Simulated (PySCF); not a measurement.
## Energy and gradient calculation of CN

System: CN, multiplicity 2, SMILES [C]#N.
Method: HF/3-21G, UHF (PySCF 2.14.0).

The geometry comes from this level: PBE0-D4/def2-TZVP. Figures and captions count atoms from 1; the log counts them from 0 in places.

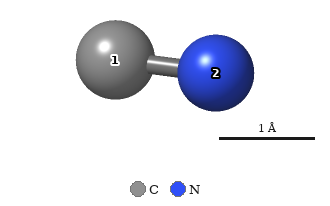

Fig. 1: The structure (ball-and-stick view, seen at a tilt; atoms are numbered from 1 in the order of the input). Bond lengths as drawn: C–N 1.16 Å.

Summary

```csv
quantity,value
outcome,converged
total energy,−91.684156 hartree
basis functions,18
largest force,1.700 eV/Å
⟨S²⟩,1.175
dipole moment,2.11 D
hardware,"1 thread of Arm Neoverse V2, 24 GiB of memory available, shared host"
wall time,0.9 s
peak memory,0.12 GiB
```

Notes

Also noted for this run: spin contamination. ⟨S²⟩ is 1.18 against 0.75 for a pure state: the solution is spin-contaminated.

Input file (job.py)
```python
from pyscf import gto, scf

molecule = gto.Mole()
molecule.atom = '''
C    0.495600  -0.160400   0.255200
N   -0.495600   0.160400  -0.255200
'''
molecule.max_memory = 1860
molecule.basis = '3-21g'
molecule.charge = 0
molecule.verbose = 3
molecule.spin = 1
molecule.build()

mf = scf.UHF(molecule)
mf.conv_tol = 1e-10
mf.kernel()
if not mf.converged:
    mf = mf.newton().run(mf.mo_coeff, mf.mo_occ)

e_final = mf.e_tot
print('E(%s) = %.9f' % ('HF', e_final))
grad = mf.nuc_grad_method().kernel()
mf.analyze()
```

Launch command:
```bash
OMP_NUM_THREADS=1 python job.py
```

The program's output
```
WARN: HOMO -0.266027146193531 >= LUMO -0.266027146193531

SCF not converged.
SCF energy = -91.6432850618834 after 50 cycles  <S^2> = 0.85820824  2S+1 = 2.1054294
converged SCF energy = -91.68415623866  <S^2> = 1.1751691  2S+1 = 2.3876089
E(HF) = -91.684156239
--------------- SecondOrderUHF gradients ---------------
         x                y                z
0 C    -0.0282392259     0.0091395720    -0.0145412640
1 N     0.0282392259    -0.0091395720     0.0145412640
----------------------------------------------
**** MO energy ****
                             alpha | beta                alpha | beta
MO #1   energy= -15.5297235509316  | -15.5549518854256  occ= 1 | 1
MO #2   energy= -11.3049186084171  | -11.2505467440333  occ= 1 | 1
MO #3   energy= -1.27037650993228  | -1.28334636271332  occ= 1 | 1
MO #4   energy= -0.729285872569979 | -0.607455535746689 occ= 1 | 1
MO #5   energy= -0.548434849813232 | -0.536453766672638 occ= 1 | 1
MO #6   energy= -0.528350951605372 | -0.536453766672556 occ= 1 | 1
MO #7   energy= -0.528350951605339 | 0.00365356310129782 occ= 1 | 0
MO #8   energy= 0.20986585753956   | 0.231184821626232  occ= 0 | 0
MO #9   energy= 0.209865857539613  | 0.231184821626248  occ= 0 | 0
MO #10  energy= 0.492312994646166  | 0.541627119300764  occ= 0 | 0
MO #11  energy= 0.880191314575708  | 0.982192810795997  occ= 0 | 0
MO #12  energy= 0.880191314575769  | 0.982192810796044  occ= 0 | 0
MO #13  energy= 0.992477164096277  | 1.11851978507958   occ= 0 | 0
MO #14  energy= 1.30229539543745   | 1.36422130577399   occ= 0 | 0
MO #15  energy= 1.45902415085882   | 1.39959192771369   occ= 0 | 0
MO #16  energy= 1.48195308689692   | 1.39959192771375   occ= 0 | 0
MO #17  energy= 1.48195308689696   | 1.47894887085449   occ= 0 | 0
MO #18  energy= 2.66381438896351   | 2.6363846362941    occ= 0 | 0

To work with the spin densities directly, `use mulliken_meta_spin()` only printing them here.

 ** Mulliken spin pop alpha/beta on meta-lowdin orthogonal AOs **
 ** Mulliken Spin Density (per atom)  **
spin density of  0 C =      1.90678
spin density of  1 N =     -0.90678
 ** Mulliken pop alpha/beta on meta-lowdin orthogonal AOs **
 ** Mulliken atomic charges   ( Nelec_alpha | Nelec_beta ) **
charge of  0C =      0.12349  (     3.89165      1.98487 )
charge of  1N =     -0.12349  (     3.10835      4.01513 )
Dipole moment(X, Y, Z, Debye):  1.80070, -0.58279,  0.92724
```
